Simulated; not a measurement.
# CaPtS3: one candidate of a structure search

Aim: relax a trial structure of CaPtS3 and see where it ends.

Method: DFT PBE, scalar-relativistic, plane waves, PAW.

### Step 1. Starting point

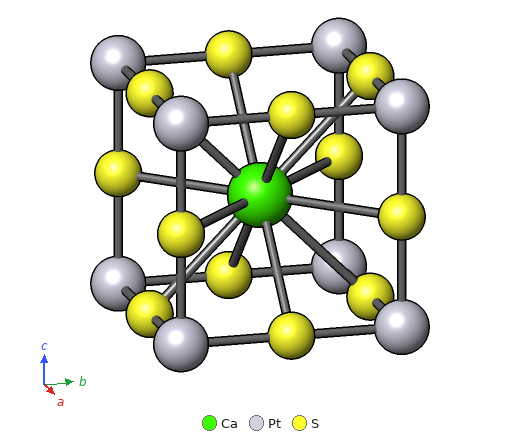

Start, viewed slightly off an axis; calcium green, platinum light grey, sulfur yellow. Atoms on the faces are drawn again on the opposite ones.

As a file:

```cif
data_structure
_symmetry_space_group_name_H-M 'Pm-3m'
_symmetry_Int_Tables_number 221
_cell_length_a 4.6841
_cell_length_b 4.6841
_cell_length_c 4.6841
_cell_angle_alpha 90.000
_cell_angle_beta 90.000
_cell_angle_gamma 90.000
_cell_volume 102.77
loop_
_atom_site_label
_atom_site_type_symbol
_atom_site_symmetry_multiplicity
_atom_site_Wyckoff_symbol
_atom_site_fract_x
_atom_site_fract_y
_atom_site_fract_z
_atom_site_occupancy
Ca1 Ca 1 b 0.50000 0.50000 0.50000 1
Pt1 Pt 1 a 0.00000 0.00000 0.00000 1
S1 S 3 d 0.50000 0.00000 0.00000 1
```

Recipe of the guess: perovskite family, tilts a0a0a0 (Pm-3m, No. 221). The dimensions are guesses.

### Step 2. A first look at the guess

The input, input.yaml:

```yaml
crystal:
  lattice:
    - [4.68410726, 0.0, 0.0]
    - [0.0, 4.68410726, 0.0]
    - [0.0, 0.0, 4.68410726]
  atoms:
    - { symbol: Ca, position: [0.5, 0.5, 0.5] }
    - { symbol: Pt, position: [0.0, 0.0, 0.0] }
    - { symbol: S, position: [0.5, 0.0, 0.0] }
    - { symbol: S, position: [0.0, 0.5, 0.0] }
    - { symbol: S, position: [0.0, 0.0, 0.5] }
basis:
  ecutwfc: 420
kpoints:
  mp_grid: { grid: [4, 4, 4] }
hamiltonian:
  xc: pbe
scf:
  occupations: { method: gaussian, width: 0.1 }
  lower_state_search: "off"
output:
  forces: true
  stress: true
  eigenvalues: true
```

Started as:

```console
$ dft run input.yaml --threads 1 --pin off --max-ram 2048MiB --backend cpu --events-out ev --progress --plain --runs-dir out
```

The log of the run (excerpt; [...] marks lines left out):

```text
Warning: RAYON_NUM_THREADS=1 ignored (pool sized by the plan → 1); use --threads N
[...]
Pseudopotentials: kind: paw
Pseudopotential: Ca, paw, valence charge 10, recommended cutoff 420 eV (normal), Ca.paw
Pseudopotential: Pt, paw, valence charge 18, recommended cutoff 420 eV (normal), Pt.paw
Pseudopotential: S, paw, valence charge 6, recommended cutoff 420 eV (normal), S.paw
Functional definition: PBE
[...]
Crystal: 5 atoms, lattice volume = 102.773 Å³
Basis set: ecut = 420 eV, 2007 PW (Γ), exchange–correlation on 64×64×64 points (8 copies of the dense FFT grid, shifted against one another)
Bands: 28, of which v1, the nominal top of the filled ones, is band 23 counted from 1 (22 counted from 0)
Symmetry: 48 space group operations
Space group: Pm-3m (ITA 221), of the structure as read, at distance tolerance 4.7e-5 Å
k-points: 10 of 64
[...]
SCF iter   1: F=—  HF=-17048.414232 eV  |F-HF|=—  |Δ(HF+E_count)|=         —  Δρ=4.84e-3  dr2=2.43e-2  ethr=1.77e-3  ⟨swp⟩=7.5  Hψ=1368  notcnv=0
[...]
SCF iter   7: F=-17048.411173 eV  HF=-17048.411173 eV  |F-HF|=7.56e-9  |Δ(HF+E_count)|=   1.43e-8  Δρ=2.31e-6  dr2=1.11e-8  ethr=2.17e-10  ⟨swp⟩=6.4  Hψ=1143  notcnv=0
[...]
SCF converged after 7 iterations
Free energy (F): -17048.411173 eV
[...]
E sigma→0 (E₀):  -17048.392155 eV
Entropy (-TS):   -0.038035 eV (-7.607 meV/atom)
Fermi energy:    8.667183 eV
[...]
--- Forces (eV/Å), atoms counted from 1 ---
  atom   1  Ca     0.00000000    -0.00000000     0.00000000
  atom   2  Pt    -0.00000000     0.00000000     0.00000000
  atom   3  S     -0.00000000    -0.00000000    -0.00000000
  atom   4  S      0.00000000     0.00000000     0.00000000
  atom   5  S      0.00000000    -0.00000000     0.00000000
[...]
--- Stress (GPa, compression-positive) ---
        4.992683      -0.000000       0.000000
       -0.000000       4.992683       0.000000
        0.000000      -0.000000       4.992683
  P = ⅓ Tr σ = 4.9927 GPa (49.927 kbar)
--- Band table (eV; the first three rows and the last of 10) ---
  k-point 0: bands = ["-89.9701", "-44.2391", "-44.2391", "-44.2391", "-32.3613", "-13.3114", "-13.3114", "-13.3114", "-5.2373", "-3.4346", "-3.4346", "4.3813", "4.3813", "4.3813", "5.1869", "5.1869", "5.1869", "6.8744", "6.8744", "7.5950", "7.5950", "7.5950", "8.2587", "8.2587", [...]
[...]
```

Run time: 5.3 s. Hardware: 1 thread of Intel Xeon Platinum 8259CL at 2.50GHz (Skylake/Cascade Lake), shared host; peak memory 0.4 GiB.

From the probe: pressure 5.0 GPa, largest force 0.00 eV/Å, gap on this mesh none (metal). A guess like this is first relaxed loosely on the coarse mesh.

### Step 3. Spin check on a coarse mesh

input.yaml: that of step 2 with these lines changed.

```diff
@@ -7,3 +7,3 @@
     - { symbol: Ca, position: [0.5, 0.5, 0.5] }
-    - { symbol: Pt, position: [0.0, 0.0, 0.0] }
+    - { symbol: Pt, position: [0.0, 0.0, 0.0], spin: 1.0 }
     - { symbol: S, position: [0.5, 0.0, 0.0] }
@@ -24 +24,4 @@
   eigenvalues: true
+  populations: true
+magnetization:
+  spin_polarized: true
```

Started as:

```console
$ dft run input.yaml --threads 1 --pin off --max-ram 2048MiB --backend cpu --events-out ev --progress --plain --runs-dir out
```

The log of the run (excerpt; [...] marks lines left out):

```text
[...]
SCF converged after 17 iterations
Magnetization: 0.2840 μB (23.1420 up, 22.8580 down)
Absolute magnetization: 0.2871 μB (∫|ρ↑−ρ↓|, with the PAW one-centre terms)
Spin contamination: 0.0001 ħ² per cell (⟨S²⟩ above its minimum at these occupations)
Per-site moments (μB) at R_I (Å): [(0.0036514776211093534, 1.3662676530323448), (0.06859898230352598, 0.966097122375), (0.0438667879601687, 0.966097122375), (0.04386678796016856, 0.966097122375), (0.043866787960168664, 0.966097122375)]
Free energy (F): -17048.411233 eV
[...]
E sigma→0 (E₀):  -17048.393046 eV
Entropy (-TS):   -0.036374 eV (-7.275 meV/atom)
Fermi energy:    8.670287 eV
[...]
--- Forces (eV/Å), atoms counted from 1 ---
  atom   1  Ca     0.00000000     0.00000000     0.00000000
  atom   2  Pt    -0.00000000     0.00000000    -0.00000000
  atom   3  S      0.00000000    -0.00000000     0.00000000
  atom   4  S      0.00000000     0.00000000     0.00000000
  atom   5  S      0.00000000    -0.00000000     0.00000000
[...]
--- Stress (GPa, compression-positive) ---
        5.006953       0.000000       0.000000
       -0.000000       5.006953       0.000000
        0.000000       0.000000       5.006953
  P = ⅓ Tr σ = 5.0070 GPa (50.070 kbar)
--- Band table (eV; the first three rows and the last of 20) ---
[...]
--- Löwdin populations: 5 sites ---
  site symbol       q [e]    m [muB]
     0     Ca      8.3864    -0.0011
     1     Pt     17.3510     0.0648
     2      S      6.5879     0.0730
     3      S      6.5879     0.0730
     4      S      6.5879     0.0730
  spilling = 0.010847 (of n_electrons = 46.000000)
```

Wall time 7 s (1 thread of Intel Xeon Platinum 8259CL at 2.50GHz (Skylake/Cascade Lake), shared host); peak memory 0.43 GiB.

By site:

```tsv
atom	moment in the atom's sphere (μB)	Löwdin electrons
Ca1	0.00	8.39
Pt2	0.07	17.35
S3	0.04	6.59
S4	0.04	6.59
S5	0.04	6.59
```

The Löwdin counts miss 0.50 of the 46 electrons, which the atomic orbitals do not span, so they are no charges.

The same cell is solved with trial moments on Pt. The largest site moment that stays is 0.07 μB and the cell's total 0.28 μB. The workflow keeps spin only above 0.25 μB on a site, so the next run goes without spin.

### Step 4. Rough relaxation on the coarse mesh

input.yaml: that of step 3 with these lines changed.

```diff
@@ -7,3 +7,3 @@
     - { symbol: Ca, position: [0.5, 0.5, 0.5] }
-    - { symbol: Pt, position: [0.0, 0.0, 0.0], spin: 1.0 }
+    - { symbol: Pt, position: [0.0, 0.0, 0.0] }
     - { symbol: S, position: [0.5, 0.0, 0.0] }
@@ -24,4 +24,6 @@
   eigenvalues: true
-  populations: true
-magnetization:
-  spin_polarized: true
+relax:
+  adjacent_minimum: "off"
+  f_tol: 0.04
+  max_steps: 70
+  cell: { stress_tol: 0.4 }
```

Started as:

```console
$ dft run input.yaml --threads 1 --pin off --max-ram 2048MiB --backend cpu --events-out ev --progress --plain --runs-dir out
```

The log of the run (excerpt; [...] marks lines left out):

```text
Warning: RAYON_NUM_THREADS=1 ignored (pool sized by the plan → 1); use --threads N
[...]
[... 5 set-up lines as earlier in the session ...]
[...]
Crystal: 5 atoms, lattice volume = 102.773 Å³
Basis set: ecut = 420 eV, 2007 PW (Γ), exchange–correlation on 64×64×64 points (8 copies of the dense FFT grid, shifted against one another)
Bands: 28, of which v1, the nominal top of the filled ones, is band 23 counted from 1 (22 counted from 0)
[... 2 set-up lines as earlier in the session ...]
k-points: 10 of 64
[...]
        0.046353       0.000000      -0.000000
        0.000000       0.046353       0.000000
       -0.000000       0.000000       0.046353
  P = ⅓ Tr σ = 0.0464 GPa (0.464 kbar)
--- Band table (eV; the first three rows and the last of 10) ---
[... band rows left out ...]
[...]
--- Relaxed structure (2 steps of the walk, 2 accepted, 1 SCFs on fresh bases) ---
  F+E_penalty+E_count = -17048.49576011 eV   max|allowed force component| = 8.408e-30 eV/Å   (the final SCF, on the basis selected at the relaxed cell)
  cell:  # Å, volume = 108.4374 Å³
    - [4.76862342265882, 5.296307347064899e-34, 8.9876730738071e-34]
    - [5.296307347064899e-34, 4.76862342265882, 0.0]
    - [8.9876730738071e-34, 0.0, 4.76862342265882]
  atoms:
    - { symbol: Ca, position: [0.5, 0.5, 0.5] }
    - { symbol: Pt, position: [2.878138535775257e-35, -2.783913762282622e-37, 1.1992243899063572e-36] }
    - { symbol: S, position: [0.5, 3.576258448470745e-36, -5.139533099598575e-37] }
    - { symbol: S, position: [8.22325295935788e-36, 0.5, 3.4263553997324507e-37] }
    - { symbol: S, position: [1.5075963758822778e-35, 6.574319423236635e-36, 0.5] }
```

Wall time 6.3 s (1 thread of Intel Xeon Platinum 8259CL at 2.50GHz (Skylake/Cascade Lake), shared host); peak memory 0.43 GiB.

Relaxation path:

```csv
step,E - E(step 1) (eV/cell),largest force component (eV/Å),pressure (GPa),volume (Å³)
1,0.0000,0.0000,4.99,102.77
2,-0.0840,0.0000,0.05,108.44
3,-0.0846,0.0000,0.05,108.44
```

Step 1 is the start. Step 3 repeats the geometry before it on a plane-wave basis chosen anew for that cell, so its energy need not be comparable with the rows above.

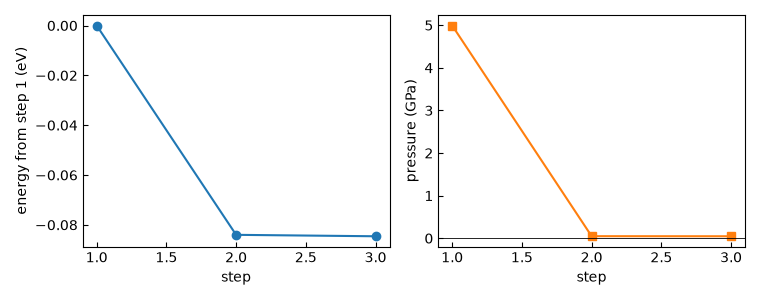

Energy and pressure along the relaxation.

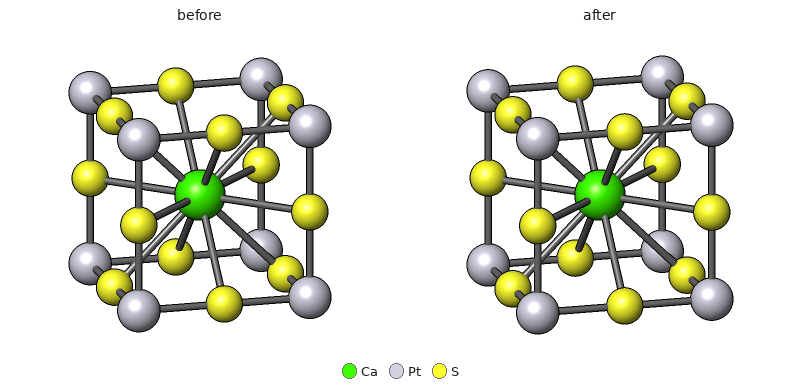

The structure before (left) and after (right) the relaxation, drawn at the same scale.

|  | before | after | change |
| --- | --- | --- | --- |
| a (Å) | 4.684 | 4.769 | +1.8 % |
| b (Å) | 4.684 | 4.769 | +1.8 % |
| c (Å) | 4.684 | 4.769 | +1.8 % |
| volume (Å³/atom) | 20.55 | 21.69 | +5.5 % |
| shortest distance (Å) | 2.342 | 2.384 | +1.8 % |
| space group (0.01 Å) | Pm-3m | Pm-3m | same |

The run keeps the 48 symmetry operations of the start, so it could not have lowered the symmetry.

### Step 5. Spin check on a coarse mesh

The input, input.yaml:

```yaml
crystal:
  lattice:
    - [4.7686234227, 0.0, 0.0]
    - [0.0, 4.7686234227, 0.0]
    - [0.0, 0.0, 4.7686234227]
  atoms:
    - { symbol: Ca, position: [0.5, 0.5, 0.5] }
    - { symbol: Pt, position: [0.0, 0.0, 0.0], spin: 1.0 }
    - { symbol: S, position: [0.5, 0.0, 0.0] }
    - { symbol: S, position: [0.0, 0.5, 0.0] }
    - { symbol: S, position: [0.0, 0.0, 0.5] }
basis:
  ecutwfc: 420
kpoints:
  mp_grid: { grid: [4, 4, 4] }
hamiltonian:
  xc: pbe
scf:
  occupations: { method: gaussian, width: 0.1 }
  lower_state_search: "off"
output:
  forces: true
  stress: true
  eigenvalues: true
  populations: true
magnetization:
  spin_polarized: true
```

Started as:

```console
$ dft run input.yaml --threads 1 --pin off --max-ram 2048MiB --backend cpu --events-out ev --progress --plain --runs-dir out
```

The log of the run (excerpt; [...] marks lines left out):

```text
[...]
SCF converged after 16 iterations
Magnetization: 0.6628 μB (23.3314 up, 22.6686 down)
Absolute magnetization: 0.6676 μB (∫|ρ↑−ρ↓|, with the PAW one-centre terms)
Spin contamination: 0.0015 ħ² per cell (⟨S²⟩ above its minimum at these occupations)
Per-site moments (μB) at R_I (Å): [(0.006935432628368447, 1.390919458135422), (0.1640198969124769, 0.983528580931875), (0.10410620463061769, 0.983528580931875), (0.10410620463061754, 0.983528580931875), (0.10410620463061779, 0.983528580931875)]
Free energy (F): -17048.497419 eV
[...]
E sigma→0 (E₀):  -17048.480627 eV
Entropy (-TS):   -0.033585 eV (-6.717 meV/atom)
Fermi energy:    7.939109 eV
[...]
--- Forces (eV/Å), atoms counted from 1 ---
  atom   1  Ca     0.00000000     0.00000000     0.00000000
  atom   2  Pt    -0.00000000    -0.00000000     0.00000000
  atom   3  S     -0.00000000    -0.00000000     0.00000000
  atom   4  S      0.00000000     0.00000000     0.00000000
  atom   5  S      0.00000000     0.00000000     0.00000000
[...]
--- Stress (GPa, compression-positive) ---
        0.118372       0.000000       0.000000
        0.000000       0.118372       0.000000
        0.000000       0.000000       0.118372
  P = ⅓ Tr σ = 0.1184 GPa (1.184 kbar)
--- Band table (eV; the first three rows and the last of 20) ---
[...]
--- Löwdin populations: 5 sites ---
  site symbol       q [e]    m [muB]
     0     Ca      8.3882    -0.0031
     1     Pt     17.3635     0.1572
     2      S      6.5912     0.1683
     3      S      6.5912     0.1683
     4      S      6.5912     0.1683
  spilling = 0.010320 (of n_electrons = 46.000000)
```

It took 12 s on 1 thread of Intel Xeon Platinum 8259CL at 2.50GHz (Skylake/Cascade Lake), shared host; peak memory 0.44 GiB.

By site:

```tsv
atom	moment in the atom's sphere (μB)	Löwdin electrons
Ca1	0.01	8.39
Pt2	0.16	17.36
S3	0.10	6.59
S4	0.10	6.59
S5	0.10	6.59
```

The Löwdin counts miss 0.47 of the 46 electrons, which the atomic orbitals do not span, so they are no charges.

The same cell is solved with trial moments on Pt. The largest site moment that stays is 0.16 μB and the cell's total 0.66 μB. The workflow keeps spin only above 0.25 μB on a site, so the next run goes without spin, although a moment survived, so a magnetic state may lie a little lower.

### Step 6. Full relaxation

The end of the coarse run is made exact in the group found at a tolerance of 0.06 Å and reduced to its primitive cell.

The input, input.yaml:

```yaml
crystal:
  lattice:
    - [4.7686234227, 0.0, 0.0]
    - [0.0, 4.7686234227, 0.0]
    - [0.0, 0.0, 4.7686234227]
  atoms:
    - { symbol: Ca, position: [0.5, 0.5, 0.5] }
    - { symbol: Pt, position: [0.0, 0.0, 0.0] }
    - { symbol: S, position: [0.5, 0.0, 0.0] }
    - { symbol: S, position: [0.0, 0.5, 0.0] }
    - { symbol: S, position: [0.0, 0.0, 0.5] }
basis:
  ecutwfc: 420
kpoints:
  mp_grid: { grid: [8, 8, 8] }
hamiltonian:
  xc: pbe
scf:
  occupations: { method: gaussian, width: 0.1 }
output:
  forces: true
  stress: true
  eigenvalues: true
  write_density: true
  write_potential: true
  elf: true
  volumetric_format: npy
relax:
  adjacent_minimum: "off"
  f_tol: 0.01
  max_steps: 80
  cell: { stress_tol: 0.05 }
```

Started as:

```console
$ dft run input.yaml --threads 1 --pin off --max-ram 2048MiB --backend cpu --events-out ev --progress --plain --runs-dir out
```

The log of the run (excerpt; [...] marks lines left out):

```text
Warning: RAYON_NUM_THREADS=1 ignored (pool sized by the plan → 1); use --threads N
[...]
[... 5 set-up lines as earlier in the session ...]
[...]
Crystal: 5 atoms, lattice volume = 108.437 Å³
Basis set: ecut = 420 eV, 2103 PW (Γ), exchange–correlation on 64×64×64 points (8 copies of the dense FFT grid, shifted against one another)
Bands: 28, of which v1, the nominal top of the filled ones, is band 23 counted from 1 (22 counted from 0)
[... 1 set-up line as earlier in the session ...]
Space group: Pm-3m (ITA 221), of the structure as read, at distance tolerance 4.8e-5 Å
k-points: 35 of 512
[...]
  atom   3  S      0.00000000    -0.00000000    -0.00000000
  atom   4  S      0.00000000     0.00000000     0.00000000
  atom   5  S      0.00000000     0.00000000     0.00000000
[...]
--- Stress (GPa, compression-positive) ---
        0.029322      -0.000000       0.000000
        0.000000       0.029322       0.000000
        0.000000      -0.000000       0.029322
  P = ⅓ Tr σ = 0.0293 GPa (0.293 kbar)
--- Band table (eV; the first three rows and the last of 35) ---
[... band rows left out ...]
[...]
--- Relaxed structure (1 steps of the walk, 1 accepted, 1 SCFs on fresh bases) ---
  F+E_penalty+E_count = -17048.34423342 eV   max|allowed force component| = 4.094e-29 eV/Å   (the final SCF, on the basis selected at the relaxed cell)
  cell:  # Å, volume = 108.4374 Å³
    - [4.7686234227, 0.0, 0.0]
    - [0.0, 4.7686234227, 0.0]
    - [0.0, 0.0, 4.7686234227]
  atoms:
    - { symbol: Ca, position: [0.5, 0.5, 0.5] }
    - { symbol: Pt, position: [0.0, 0.0, 0.0] }
    - { symbol: S, position: [0.5, 0.0, 0.0] }
    - { symbol: S, position: [0.0, 0.5, 0.0] }
    - { symbol: S, position: [0.0, 0.0, 0.5] }
```

It took 21 s on 1 thread of Intel Xeon Platinum 8259CL at 2.50GHz (Skylake/Cascade Lake), shared host; peak memory 0.48 GiB.

Relaxation path:

```
step  energy from step 1 (eV/cell)  largest force component (eV/Å)  pressure (GPa)  volume (Å³)
   1                        0.0000                          0.0000            0.03       108.44
   2                        0.0000                          0.0000            0.03       108.44
```

Step 1 is the start. Step 2 repeats the geometry before it on a plane-wave basis chosen anew for that cell, so its energy need not be comparable with the rows above.

|  | before | after | change |
| --- | --- | --- | --- |
| a (Å) | 4.769 | 4.769 | 0.0 % |
| b (Å) | 4.769 | 4.769 | 0.0 % |
| c (Å) | 4.769 | 4.769 | 0.0 % |
| volume (Å³/atom) | 21.69 | 21.69 | 0.0 % |
| shortest distance (Å) | 2.384 | 2.384 | 0.0 % |
| space group (0.01 Å) | Pm-3m | Pm-3m | same |

The run keeps the 48 symmetry operations of the start, so it could not have lowered the symmetry.

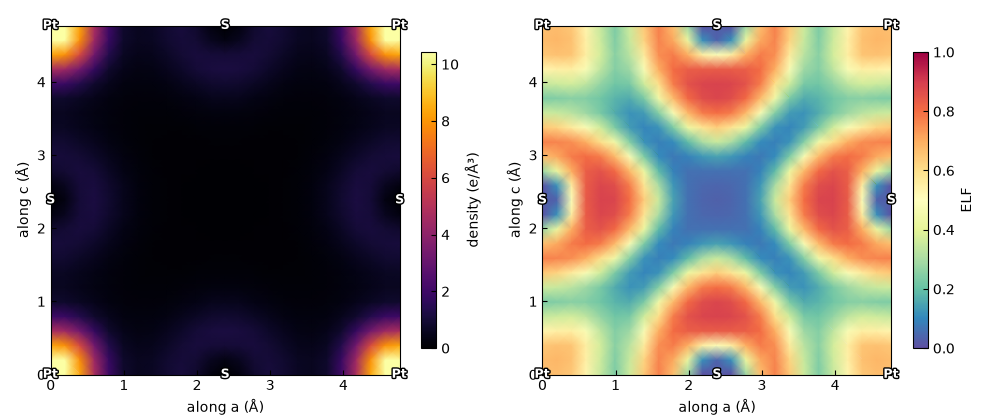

Density (left) and ELF (right) in a lattice plane of the grid's cell (edges 4.77 and 4.77 Å, at 0.000 of the third edge), which holds Pt and S. Only atoms in the plane are labelled; the density scale stops at 10.43 e/Å³. Both are smooth fields of the valence electrons: close to the nuclei they are not physical.

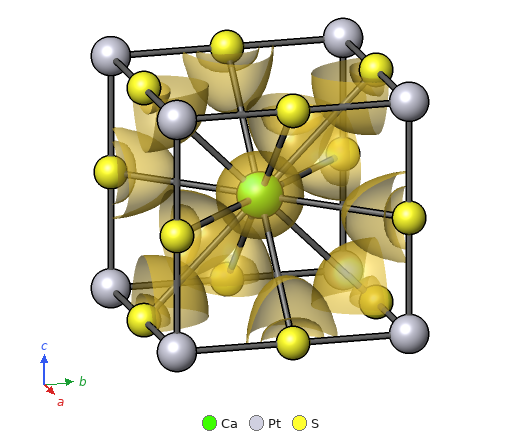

Surface of ELF = 0.71, drawn in one cell.

Outside the cores ELF peaks at 0.90 beside S, off the lines to its neighbours, 0.8 Å from S; 0.77 in the shell around S, 0.8 Å from S.

### Step 7. Changing settings: ecutwfc 350 eV, mp_grid.shift [0.5, 0.5, 0.5], lower_state_search standard

The input, input.yaml:

```yaml
crystal:
  lattice:
    - [4.7686234227, 0.0, 0.0]
    - [0.0, 4.7686234227, 0.0]
    - [0.0, 0.0, 4.7686234227]
  atoms:
    - { symbol: Ca, position: [0.5, 0.5, 0.5] }
    - { symbol: Pt, position: [0.0, 0.0, 0.0] }
    - { symbol: S, position: [0.5, 0.0, 0.0] }
    - { symbol: S, position: [0.0, 0.5, 0.0] }
    - { symbol: S, position: [0.0, 0.0, 0.5] }
basis:
  ecutwfc: "350 eV"
kpoints:
  mp_grid: { grid: [8, 8, 8], shift: [0.5, 0.5, 0.5] }
hamiltonian:
  xc: pbe
scf:
  occupations: { method: gaussian, width: 0.1 }
  lower_state_search: standard
output:
  forces: true
  eigenvalues: true
  stress: true
```

Started as:

```console
$ dft run input.yaml --threads 1 --pin off --max-ram 2048MiB --backend cpu --events-out ev --progress --plain --runs-dir out
```

The log of the run (excerpt; [...] marks lines left out):

```text
Warning: basis.ecutwfc = 350 eV is below the records' recommended 420 eV, and the density's cutoff is lower with it unless basis.ecutrho_ratio is high enough to keep the records' density cutoff: compare with a run at a higher cutoff
Warning: RAYON_NUM_THREADS=1 ignored (pool sized by the plan → 1); use --threads N
[...]
[... 5 set-up lines as earlier in the session ...]
[...]
Crystal: 5 atoms, lattice volume = 108.437 Å³
Basis set: ecut = 350 eV, 1575 PW (Γ), exchange–correlation on 60×60×60 points (8 copies of the dense FFT grid, shifted against one another)
Bands: 28, of which v1, the nominal top of the filled ones, is band 23 counted from 1 (22 counted from 0)
[... 2 set-up lines as earlier in the session ...]
k-points: 20 of 512
[...]
SCF iter   1: F=—  HF=-17048.309057 eV  |F-HF|=—  |Δ(HF+E_count)|=         —  Δρ=8.03e-3  dr2=6.75e-2  ethr=1.77e-3  ⟨swp⟩=6.5  Hψ=2605  notcnv=0
[...]
SCF iter   7: F=-17048.297673 eV  HF=-17048.297673 eV  |F-HF|=5.18e-9  |Δ(HF+E_count)|=   5.98e-8  Δρ=2.57e-6  dr2=1.73e-8  ethr=2.17e-10  ⟨swp⟩=6.3  Hψ=2191  notcnv=0
[...]
SCF converged after 7 iterations
Free energy (F): -17048.297673 eV
[...]
E sigma→0 (E₀):  -17048.273889 eV
Entropy (-TS):   -0.047568 eV (-9.514 meV/atom)
Fermi energy:    7.941573 eV
[...]
--- Forces (eV/Å), atoms counted from 1 ---
  atom   1  Ca     0.00000000     0.00000000     0.00000000
  atom   2  Pt    -0.00000000    -0.00000000     0.00000000
  atom   3  S     -0.00000000    -0.00000000    -0.00000000
  atom   4  S      0.00000000     0.00000000     0.00000000
  atom   5  S      0.00000000     0.00000000    -0.00000000
[...]
--- Stress (GPa, compression-positive) ---
        0.411349       0.000000       0.000000
        0.000000       0.411349       0.000000
        0.000000       0.000000       0.411349
  P = ⅓ Tr σ = 0.4113 GPa (4.113 kbar)
--- Band table (eV; the first three rows and the last of 20) ---
[... band rows left out ...]
[...]
```

Wall time 2.8 s (1 thread of Intel Xeon Platinum 8259CL at 2.50GHz (Skylake/Cascade Lake), shared host); peak memory 0.41 GiB.

```tsv
run	ending	energy change	pressure (GPa)	gap (eV)	force (eV/Å)	cycles	time
step 6	converged	0	0.0	0.00	0.00	-	21 s
variant	converged	+9.3 meV/atom	0.4	0.00	0.00	7	2.8 s
```

Changing the cutoff, k-point mesh and search for lower states moves the energy by +9.3 meV/atom, and the pressure goes from 0.0 to 0.4 GPa. The log warns that the cutoff is under what these potentials recommend, so the shift holds truncation error.

### Step 8. Results

| quantity | value |
| --- | --- |
| symmetry at the end (tolerance 0.05 Å) | space group Pm-3m (No. 221) |
| conventional cell | a = 4.769 Å, b = 4.769 Å, c = 4.769 Å, α = 90.00°, β = 90.00°, γ = 90.00° |
| volume | 21.69 Å³/atom |
| energy over the elements | -0.46 eV/atom |
| gap on the mesh | none (metal) |

In words: The space group Pm-3m (No. 221) is kept, and the volume per atom grows by 5.5 % from the first guess. It lies below the elements, which doesn't yet make it stable: competing phases were not computed in this session. No finished test with a distortion of lower symmetry is shown, so the end may be a saddle point. Spin-orbit coupling is left out for Pt. Other magnetic orders were not searched.
